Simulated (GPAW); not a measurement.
# Core-hole calculation of the Ti K edge in TiPd (Pm-3m)

What does one-electron theory with a core hole give for the Ti K edge of TiPd (Pm-3m)?

Method: X-ray absorption from dipole matrix elements to empty bands, plane-wave PAW LDA, in GPAW 26.7.0.

## (1) The starting structure

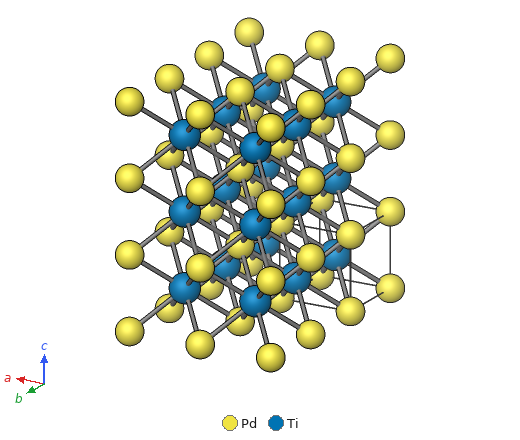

The cell as given, from a free direction (palladium yellow, titanium blue). 2×3×3 cells are drawn. Some periodic images of atoms are drawn too.

Structure file:

```cif
data_structure
_symmetry_space_group_name_H-M 'P 1'
_symmetry_Int_Tables_number 1
_cell_length_a 3.1800
_cell_length_b 3.1800
_cell_length_c 3.1800
_cell_angle_alpha 90.000
_cell_angle_beta 90.000
_cell_angle_gamma 90.000
_cell_volume 32.16
loop_
_atom_site_label
_atom_site_type_symbol
_atom_site_fract_x
_atom_site_fract_y
_atom_site_fract_z
_atom_site_occupancy
Pd1 Pd 0.00000 0.00000 0.00000 1
Ti2 Ti 0.50000 0.50000 0.50000 1
```

## (2) Ground state of the crystal

The ground state comes first: it tells whether the system has a gap, which decides how the excited electron is treated.

Contents of scf.py:

```python
import numpy as np
from ase import Atoms
from ase.parallel import parprint, paropen
from gpaw import GPAW, PW, FermiDirac, Mixer, MixerDif, setup_paths
from gpaw.test import gen
setup_paths.insert(0, '.')
gen('Ti', name='nch1s', xcname='LDA', corehole=(1, 0, 0), write_xml=True)
from gpaw.mpi import world
world.barrier()

atoms = Atoms('PdTi',
    cell=[[3.18, 0, 0],
     [0, 3.18, 0],
     [0, 0, 3.18]],
    scaled_positions=[[0, 0, 0],
     [0.5, 0.5, 0.5]],
    pbc=True)
atoms.calc = calc = GPAW(legacy_gpaw=True, mode=PW(430), xc='LDA', setups={1: 'nch1s'},
    kpts={'size': (8, 8, 8), 'gamma': True}, occupations=FermiDirac(0.05),
    charge=0, mixer=Mixer(0.1, 5, 50), maxiter=150,
    convergence={'density': 0.0001}, txt='scf.txt')
energy = atoms.get_potential_energy() + calc.get_reference_energy()
ef = calc.get_fermi_level()
out = dict(energy=energy, fermi=ef, forces=atoms.get_forces().tolist())
parprint(f'all-electron energy {energy:.4f} eV, Fermi level {ef:.4f} eV')
ev = np.array([[calc.get_eigenvalues(k, s) for k in range(len(calc.get_ibz_k_points()))] for s in range(calc.get_number_of_spins())])
out['homo'], out['lumo'], out['counts'] = ev[ev < ef].max(), ev[ev > ef].min(), sorted(set((ev < ef).sum((0, 2)).tolist()))
out['filled'] = (ev[:, 0] < ef).sum(1).tolist()
import json
with paropen('out.json', 'w') as f:
    json.dump(out, f)
```

Launch:

```sh
> OMP_NUM_THREADS=1 mpirun -n 4 gpaw python scf.py
```

Numbers of over 12 decimals in the logs are rounded to 6 here.

The program printed:

```text
Input parameters:
  convergence: {density: 0.0001}
  kpts: {gamma: True,
         size: (8, 8, 8)}
  maxiter: 150
  mixer: {backend: pulay,
          beta: 0.1,
          method: separate,
          nmaxold: 5,
          weight: 50}
  mode: {ecut: 430.0,
         name: pw}
  occupations: {fixmagmom: False,
                name: fermi-dirac,
                width: 0.05}
  setups: {1: nch1s}

Initialize ...

[... PAW data sets ...]

Reference energy: -160272.027150  # eV

Spin-paired calculation

[... convergence settings ...]
Symmetries present (total): 48
  [... symmetry matrices ...]

512 k-points: 8 x 8 x 8 Monkhorst-Pack grid + [1/16,1/16,1/16]
35 k-points in the irreducible part of the Brillouin zone
       k-points in crystal coordinates                weights
   0:     0.00000000    0.00000000    0.00000000          1/512
   1:     0.12500000    0.00000000    0.00000000          6/512
   2:     0.12500000    0.12500000    0.00000000         12/512
   3:     0.12500000    0.12500000    0.12500000          8/512
   4:     0.25000000    0.00000000    0.00000000          6/512
   5:     0.25000000    0.12500000    0.00000000         24/512
   6:     0.25000000    0.12500000    0.12500000         24/512
   7:     0.25000000    0.25000000    0.00000000         12/512
   8:     0.25000000    0.25000000    0.12500000         24/512
   9:     0.25000000    0.25000000    0.25000000          8/512
          ...
  34:     0.50000000    0.50000000    0.50000000          1/512

Wave functions: Plane wave expansion
  Cutoff energy: 430.000 eV
  Number of coefficients (min, max): 619, 672
  Pulay-stress correction: 0.000000 eV/Ang^3 (de/decut=0.000000)
  Using FFTW library
  Wavefunction extrapolation:
    Improved wavefunction reuse through dual PAW basis

Occupation numbers: Fermi-Dirac:
  width: 0.0500  # eV

Eigensolver
   Davidson(niter=2)

Densities:
  Coarse grid: 16*16*16 grid
  Fine grid: 32*32*32 grid
  Total Charge: 0.000000

Density mixing:
  Method: separate
  Backend: pulay
  Linear mixing parameter: 0.1
  old densities: 5
  Width of damping distribution: 1.1
  Damping of long wavelength oscillations: 50

[... Hamiltonian set-up ...]
Number of atoms: 2
Number of atomic orbitals: 25
Number of bands in calculation: 21
Number of valence electrons: 28
Bands to converge: occupied

... initialized

Initializing position-dependent things.

Density initialized from atomic densities
Creating initial wave functions:
  21 bands from LCAO basis set

Positions:
   0 Pd     0.000000    0.000000    0.000000    ( 0.0000,  0.0000,  0.0000)
   1 Ti     1.590000    1.590000    1.590000    ( 0.0000,  0.0000,  0.0000)

Unit cell:
           periodic     x           y           z      points  spacing
  1. axis:    yes    3.180000    0.000000    0.000000    16     0.1988
  2. axis:    yes    0.000000    3.180000    0.000000    16     0.1988
  3. axis:    yes    0.000000    0.000000    3.180000    16     0.1988

  Lengths:   3.180000   3.180000   3.180000
  Angles:   90.000000  90.000000  90.000000

Effective grid spacing dv^(1/3) = 0.1987

iter:   1   -18.859351
iter:   2   -14.665728   -0.47  -0.94
iter:   3   -13.971733   -1.65  -1.33
iter:   4   -13.673550   -1.05  -1.47
iter:   5   -13.642281   -1.67  -1.85
iter:   6   -13.800194   -2.11  -1.90
iter:   7   -13.528229   -2.12  -1.81
iter:   8   -13.518943   -2.84  -2.51
iter:   9   -13.519833c  -4.21  -3.24
iter:  10   -13.519123c  -4.30  -2.97
iter:  11   -13.519154c  -4.72  -3.18
iter:  12   -13.519051c  -5.29  -3.92
iter:  13   -13.519004c  -5.72  -3.73
iter:  14   -13.518984c  -6.05  -4.03c
iter:  15   -13.518984c  -7.02  -4.62c
iter:  16   -13.518984c  -7.61c -4.67c

Converged after 16 iterations.

Dipole moment: (-0.000000, -0.000000, -0.000000) |e|*Ang

Energy contributions relative to reference atoms: (reference = -160272.027150)

Kinetic:         -4.281398
Potential:       -2.094569
External:        +0.000000
XC:              -7.028035
Entropy (-ST):   -0.029754
Local:           -0.100105
SIC:             +0.000000
--------------------------
Free energy:    -13.533861
Extrapolated:   -13.518984

Showing only first 2 kpts
 Kpt  Band  Eigenvalues  Occupancy
  0    12      6.28093    2.00000
  0    13      9.69902    0.00017
  0    14      9.69902    0.00017
  0    15     11.37744    0.00000

  1    12      6.33266    2.00000
  1    13      9.53528    0.00457
  1    14      9.75202    0.00006
  1    15     11.01887    0.00000

Fermi level: 9.23129

No gap
No difference between direct/indirect transitions

Forces in eV/Ang:
  0 Pd    0.00000    0.00000    0.00000
  1 Ti    0.00000    0.00000    0.00000
Scalar-relativistic atomic LDA calculation for Ti (Titanium, Z=22)
Core hole in 1s state (1s occupation: 2.0)
600 radial gridpoints.
|------------------------------------------------|
|------------------------------------------------|
[... the atom generator's iteration count ...]

Energy contributions:
-------------------------
Kinetic:     +858.169401
XC:           -40.035523
Potential:  -1669.760805
-------------------------
Total:       -851.626927

state      eigenvalue         ekin         rmax
-----------------------------------------------
1s^2.0 :  -178.412898   235.142209        0.046
2s^2.0 :   -19.674824    40.676506        0.270
2p^6.0 :   -16.315972    39.591103        0.219
3s^2.0 :    -2.287902     8.427789        0.869
3p^6.0 :    -1.425558     7.161594        0.900
3d^2.0 :    -0.164024     3.704740        0.977
4s^2.0 :    -0.168799     0.875365        2.882
4p^0.0 :    -0.056429     0.465286        3.811
-----------------------------------------------
(units: Bohr and Hartree)

Generating PAW setup
Kinetic energy of the core from tauc = 793.509929
Cutoffs:
rc(s)=2.400
rc(p)=2.000
rc(d)=2.000
rc(vbar)=1.800
rc(comp)=2.300
rc(nct)=2.400

Kinetic energy of the core states: 789.184048
Charge: 0.0
Core electrons: 10.0
Valence electrons: 12.0
Pseudo-core charge: 0.000001
Shape function alpha=1.890
Pseudo-electron charge 6.382666
state    eigenvalue         norm
--------------------------------
3s(2) :    -2.287902     0.302066
4s(2) :    -0.168799     0.990650
3p(6) :    -1.425558     0.436626
4p(0) :    -0.056429     0.981035
3d(2) :    -0.164024     0.588737
*d    :     0.835976
--------------------------------

Diagonalizing with gridspacing h=0.050

state   all-electron     PAW
-------------------------------
3s:      -2.287902    -2.288205
3p:      -1.425558    -1.426242
3d:      -0.164024    -0.164519
*f:                    0.065395
-------------------------------
all-electron energy -160285.5461 eV, Fermi level 9.2313 eV
```

Run time: 6.1 s. Hardware: 4 MPI ranks of Arm Neoverse V1, shared host; peak memory 0.16 GiB.

The mesh shows no gap, so the system is treated as a metal and the core electron is put at the Fermi level (neutral cell).

## (3) Spectrum without a core hole, Ti atom 2

Without a hole the spectrum is the empty density of states of the right symmetry on the absorber, weighted by matrix elements. It needs only the small cell and serves as the baseline. The data set with a hole of occupation 0 only carries the core orbital.

The absorber has 8 Pd at 2.75 Å and 6 Ti at 3.18 Å (cube and octahedron, as in bcc, site symmetry m-3m).

Contents of xas.py:

```python
import numpy as np
from ase import Atoms
from ase.parallel import parprint, paropen
from gpaw import GPAW, PW, FermiDirac, Mixer, MixerDif, setup_paths
from gpaw.test import gen
setup_paths.insert(0, '.')
gen('Ti', name='nch1s', xcname='LDA', corehole=(1, 0, 0), write_xml=True)
from gpaw.mpi import world
world.barrier()

atoms = Atoms('PdTi',
    cell=[[3.18, 0, 0],
     [0, 3.18, 0],
     [0, 0, 3.18]],
    scaled_positions=[[0, 0, 0],
     [0.5, 0.5, 0.5]],
    pbc=True)
atoms.calc = calc = GPAW(legacy_gpaw=True, mode=PW(430), xc='LDA', setups={1: 'nch1s'},
    kpts={'size': (11, 11, 11), 'gamma': True}, occupations=FermiDirac(0.1),
    charge=0, mixer=Mixer(0.1, 5, 50), maxiter=150,
    convergence={'density': 0.0001}, txt='scf.txt')
energy = atoms.get_potential_energy() + calc.get_reference_energy()
ef = calc.get_fermi_level()
out = dict(energy=energy, fermi=ef, forces=atoms.get_forces().tolist())
parprint(f'all-electron energy {energy:.4f} eV, Fermi level {ef:.4f} eV')
ev = np.array([[calc.get_eigenvalues(k, s) for k in range(len(calc.get_ibz_k_points()))] for s in range(calc.get_number_of_spins())])
out['homo'], out['lumo'], out['counts'] = ev[ev < ef].max(), ev[ev > ef].min(), sorted(set((ev < ef).sum((0, 2)).tolist()))
out['filled'] = (ev[:, 0] < ef).sum(1).tolist()

from ase.units import Ha
from gpaw.xas import dipole_matrix_elements
nb = int(calc.get_number_of_electrons() / 2) + 33
top = nb
nscf = calc.fixed_density(kpts={'size': (8, 8, 8), 'gamma': True},
    convergence={'eigenstates': 1.0}, txt='nscf.txt')
nscf.diagonalize_full_hamiltonian(nbands=nb)
cell = atoms.cell.array
ops = [cell.T @ U.T @ np.linalg.inv(cell.T) for U in nscf.wfs.kd.symmetry.op_scc]
E = np.arange(-25, 34, 0.1)
fwhm = np.interp(E, [4, 25], [0.94, 3.5])
Y, X, zero, highest = 0, 0, 1e9, 1e9
for spin in range(nscf.get_number_of_spins()):
    wfs = nscf.wfs
    A = dipole_matrix_elements(wfs.setups[1])
    eps = np.zeros((wfs.kd.nibzkpts, nb))
    d = np.zeros((3, A.shape[1], wfs.kd.nibzkpts, nb), complex)
    for kpt in wfs.kpt_u:
        if kpt.s == spin and 1 in kpt.P_ani:
            eps[kpt.k] = kpt.eps_n * Ha
            d[:, :, kpt.k] = (kpt.weight * wfs.nspins / 2) ** 0.5 * np.inner(A, kpt.P_ani[1])
    world.sum(eps)
    world.sum(d)
    T = np.einsum('amkn,bmkn->abkn', d, d.conj()).real
    T = sum(np.einsum('ai,ijkn,bj->abkn', R, T, R) for R in ops) / len(ops)
    empty = eps > ef
    zero, highest = min(zero, eps[empty].min()), min(highest, eps[:, top - 1].min())
    lines = [(eps, T, empty)] if spin == 0 else lines + [(eps, T, empty)]
for eps, T, empty in lines:
    f = np.einsum('aakn->akn', T).reshape(3, -1)
    x = eps.ravel() - zero
    w = np.interp(x, E, fwhm) / 2.35482
    g = np.exp(-0.5 * ((E[:, None] - x) / w) ** 2) / (w * (2 * np.pi) ** 0.5)
    Y = Y + (f * empty.ravel()) @ g.T
    X = X + (f * ~empty.ravel()) @ g.T
out.update(E=E.round(2).tolist(), xas=Y.tolist(), xes=X.tolist(), zero=zero, valid=highest - zero, nk=len(eps), nb=nb)
for i in range(0, len(E), 10):
    parprint(f'{E[i]:7.2f}', *(f'{v:10.3e}' for v in Y[:, i]))
import json
with paropen('out.json', 'w') as f:
    json.dump(out, f)
```

Launch:

```sh
> OMP_NUM_THREADS=1 mpirun -n 4 gpaw python xas.py
```

The program printed:

```text
Input parameters:
  convergence: {density: 0.0001}
  kpts: {gamma: True,
         size: (11, 11, 11)}
  maxiter: 150
  mixer: {backend: pulay,
          beta: 0.1,
          method: separate,
          nmaxold: 5,
          weight: 50}
  mode: {ecut: 430.0,
         name: pw}
  occupations: {fixmagmom: False,
                name: fermi-dirac,
                width: 0.1}
  setups: {1: nch1s}

Initialize ...

[...]
*d    :     0.835976
--------------------------------

Diagonalizing with gridspacing h=0.050

state   all-electron     PAW
-------------------------------
3s:      -2.287902    -2.288205
3p:      -1.425558    -1.426242
3d:      -0.164024    -0.164519
*f:                    0.065395
-------------------------------
all-electron energy -160285.5548 eV, Fermi level 9.2696 eV
[...]
32.00  4.578e-07  4.578e-07  4.578e-07
  33.00  4.621e-07  4.621e-07  4.621e-07
[key lines of the parts left out:]
Converged after 18 iterations.
Dipole moment: (-0.000000, -0.000000, -0.000000) |e|*Ang
Free energy:    -13.581532
Fermi level: 9.26958
```

Wall time 15 s (4 MPI ranks); peak memory 0.23 GiB.

The Ti K spectrum, Ti atom 2, no core hole (energy from the lowest empty level; intensity scaled to a mean of 1 over the first 20 eV):

```csv
E (eV),intensity
-2.0,0.00
-0.5,0.07
1.0,0.63
2.5,0.33
4.0,0.77
5.5,0.74
7.0,0.55
8.5,1.06
10.0,1.13
11.5,1.26
13.0,1.34
14.5,1.31
16.0,1.59
17.5,1.54
19.0,0.97
20.5,0.79
22.0,0.87
23.5,0.96
25.0,0.95
26.5,0.81
28.0,0.72
29.5,0.82
31.0,0.90
```

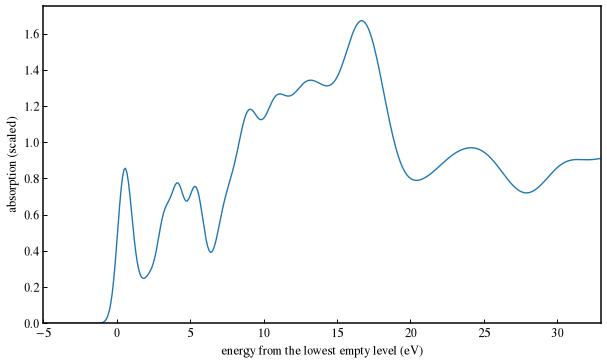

The Ti K edge, Ti atom 2, no core hole: main maxima at 9.1, 13.2 and 16.7 eV.

Main maxima below 30 eV (height): 0.6 eV (0.86), 4.1 eV (0.78), 9.1 eV (1.18), 13.2 eV (1.34), 16.7 eV (1.67) and 24.1 eV (0.97). A K edge sees empty p states. The weak features of the first eV are p character mixed into the empty d bands; the main 4p edge lies above them.

The same matrix elements for filled bands give the Ti K emission of Ti atom 2 (ground-state approximation; energy from the lowest empty level, largest value 1):

```csv
E (eV),emission
-24.0,0.00
-22.5,0.00
-21.0,0.00
-19.5,0.00
-18.0,0.00
-16.5,0.00
-15.0,0.00
-13.5,0.00
-12.0,0.00
-10.5,0.00
-9.0,0.00
-7.5,0.00
-6.0,0.12
-4.5,0.89
-3.0,0.62
-1.5,0.36
0.0,0.37
1.5,0.00
3.0,0.00
```

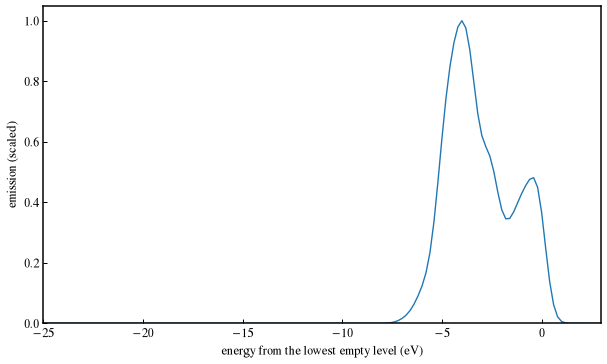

X-ray emission from the filled bands.

Emission maxima: -4.0 eV (1.00) and -0.4 eV (0.48).

## (4) Reference energy of the supercell

The photon energy needs a difference of total energies, so the cell and mesh of the coming hole run are first run without a hole.

scf.py, as its differences from that of step 2:

```diff
@@ -10,11 +10,27 @@
 
-atoms = Atoms('PdTi',
-    cell=[[3.18, 0, 0],
-     [0, 3.18, 0],
-     [0, 0, 3.18]],
+atoms = Atoms('Pd9Ti9',
+    cell=[[0, -6.36, 3.18],
+     [3.18, 0, 6.36],
+     [-6.36, 3.18, 0]],
     scaled_positions=[[0, 0, 0],
-     [0.5, 0.5, 0.5]],
+     [0.11111111, 0.44444444, 0.22222222],
+     [0.33333333, 0.33333333, 0.66666667],
+     [0.55555556, 0.22222222, 0.11111111],
+     [0.22222222, 0.88888889, 0.44444444],
+     [0.77777778, 0.11111111, 0.55555556],
+     [0.44444444, 0.77777778, 0.88888889],
+     [0.66666667, 0.66666667, 0.33333333],
+     [0.88888889, 0.55555556, 0.77777778],
+     [0.72222222, 0.38888889, 0.94444444],
+     [0.83333333, 0.83333333, 0.16666667],
+     [0.05555556, 0.72222222, 0.61111111],
+     [0.27777778, 0.61111111, 0.05555556],
+     [0.94444444, 0.27777778, 0.38888889],
+     [0.5, 0.5, 0.5],
+     [0.16666667, 0.16666667, 0.83333333],
+     [0.38888889, 0.05555556, 0.27777778],
+     [0.61111111, 0.94444444, 0.72222222]],
     pbc=True)
-atoms.calc = calc = GPAW(legacy_gpaw=True, mode=PW(430), xc='LDA', setups={1: 'nch1s'},
-    kpts={'size': (8, 8, 8), 'gamma': True}, occupations=FermiDirac(0.05),
+atoms.calc = calc = GPAW(legacy_gpaw=True, mode=PW(430), xc='LDA', setups={9: 'nch1s'},
+    kpts={'size': (4, 4, 4), 'gamma': True}, occupations=FermiDirac(0.1),
     charge=0, mixer=Mixer(0.1, 5, 50), maxiter=150,
```

Launch:

```sh
> OMP_NUM_THREADS=1 mpirun -n 4 gpaw python scf.py
```

The program printed:

```text
Input parameters:
  convergence: {density: 0.0001}
  kpts: {gamma: True,
         size: (4, 4, 4)}
  maxiter: 150
  mixer: {backend: pulay,
          beta: 0.1,
          method: separate,
          nmaxold: 5,
          weight: 50}
  mode: {ecut: 430.0,
         name: pw}
  occupations: {fixmagmom: False,
                name: fermi-dirac,
                width: 0.1}
  setups: {9: nch1s}

Initialize ...

[...]
4s(2) :    -0.168799     0.990650
3p(6) :    -1.425558     0.436626
4p(0) :    -0.056429     0.981035
3d(2) :    -0.164024     0.588737
*d    :     0.835976
--------------------------------

Diagonalizing with gridspacing h=0.050

state   all-electron     PAW
-------------------------------
3s:      -2.287902    -2.288205
3p:      -1.425558    -1.426242
3d:      -0.164024    -0.164519
*f:                    0.065395
-------------------------------
all-electron energy -1442569.9815 eV, Fermi level 9.2581 eV
[key lines of the parts left out:]
Converged after 24 iterations.
Dipole moment: (0.000004, -0.000002, 0.000004) |e|*Ang
Free energy:   -122.218280
Fermi level: 9.25813
```

It took 10 min on 4 MPI ranks; peak memory 0.57 GiB.

Reference energy: -1442569.981 eV with the cores included.

(Continued in part 2 of 3.)

[Banner, clock and machine lines of the logs are left out without a mark of their own.]

[Logs are printed without paths, hosts, clocks, repeated set-up lines and the standing remarks that a program may print on its own settings, such as how far it seeks lower states.]

[Hosts, paths, dates, database ids (printed as entryN), source tags and the programs' standing remarks are cut or masked in the printed files.]

[Lists of maxima count a maximum above −3 eV only where it reaches 4 % of the highest in the window and stands out from its surroundings by 2 % of it (1.5 % where it reaches 55 %); shoulders and weaker maxima are passed over, and of the rest the first, up to two pre-edge ones and the few strongest are named.]
